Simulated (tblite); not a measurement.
# Run report: C$_{2}$H$_{9}$ClP$_{2}$Si$_{2}$, nudged elastic band

The run: nudged elastic band of C$_{2}$H$_{9}$ClP$_{2}$Si$_{2}$. Method and program: GFN2-xTB climbing-image nudged elastic band, gas phase (tblite 0.8.0).

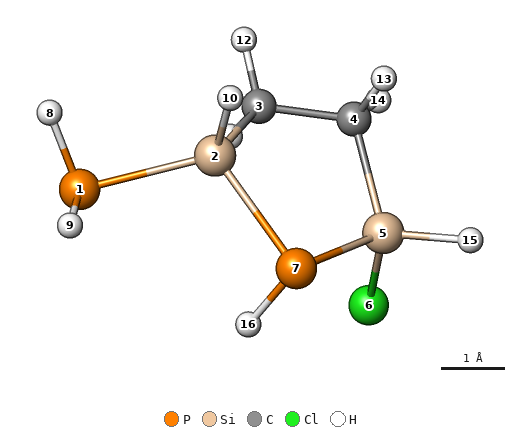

Figure 1. The structure as given in the input (ball-and-stick view, seen at a tilt; atoms are numbered from 1 in the order of the input). Bond lengths as drawn: Cl–Si 2.02 Å, C–C 1.53 Å, C–H 1.09 Å, C–Si 1.92 Å, H–P 1.38 Å, H–Si 1.46 to 1.48 Å and P–Si 2.25 Å.

### Summary

- outcome: converged
- forward barrier: 0.848 eV
- hardware: 1 CPU thread, shared host
- wall time: 11 s
- peak memory: 0.19 GiB

### Input
```
{"job": {"xc": "GFN2-xTB", "basis": "xTB", "kind": "neb"}, "charge": 0, "multiplicity": 1}
P      2.692320    -0.486688    -1.394592
Si     1.191553     0.107471     0.170990
C     -0.203900    -1.207718     0.221123
C     -1.490095    -0.579495     0.748228
Si    -1.848980     1.087499    -0.123405
Cl    -2.726707     0.754995    -1.909890
P      0.167984     2.059768    -0.299113
H      3.467729    -1.220705    -0.517145
H      3.462609     0.648533    -1.226123
H      1.745191     0.279557     1.528602
H     -0.372390    -1.588787    -0.789446
H      0.079609    -2.062319     0.836369
H     -1.381776    -0.387527     1.816885
H     -2.326120    -1.271007     0.634627
H     -2.736893     1.932666     0.672333
H      0.272269     1.942699    -1.672405
```

The first line tells a small driver script what to run in tblite; the rest is the geometry in Å.

Command:
```bash
OMP_NUM_THREADS=1 python <driver script> task.json out
```

### The program's output
```
image   E - E0 / eV
  0       0.0000
  1       0.1550
  2       0.8481
  3       0.3372
  4       0.0569
  5       0.0287
  6       0.0226
```

Hardware: one thread of AMD EPYC. The machine was shared with other jobs.
